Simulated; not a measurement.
```sh
dft run in.yaml --threads 2 --pin off --events-out ev --progress --plain --max-ram 4352MiB
```

```yaml
crystal:
  periodic: [false, false, false]
  atoms:
    - {symbol: C, position_ang: [0.175021, 0.264062, 0.238387]}
    - {symbol: Si, position_ang: [0.169716, 1.664468, -0.695853]}
    - {symbol: C, position_ang: [0.178727, -0.820956, 0.962190]}
    - {symbol: H, position_ang: [0.418429, 2.985826, -0.091807]}
    - {symbol: H, position_ang: [-0.083197, 1.612761, -2.147086]}
    - {symbol: H, position_ang: [1.085982, -1.401375, 1.128740]}
    - {symbol: H, position_ang: [-0.725283, -1.201874, 1.436962]}
basis:
  gaussian: {orbitals: def2-TZVPP}
hamiltonian: {xc: pbe, dispersion: d4}
```

Work out the structure from the coordinates.

Formula C₂H₄Si. This geometry has C2v symmetry. Coordination: 1 C linear; 1 Si trigonal planar; 1 C trigonal planar.

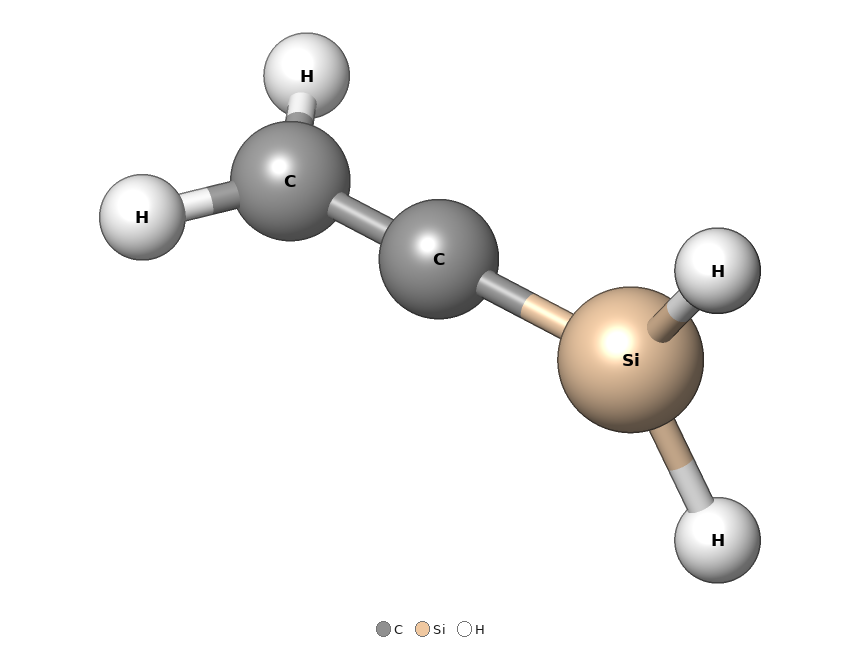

The PBE-D4/def2-TZVPP run behind this (7 atoms in its input) needed 0.7 s on 2 threads of Intel Xeon 6975P-C. The host was shared with other jobs. The program was a development build.
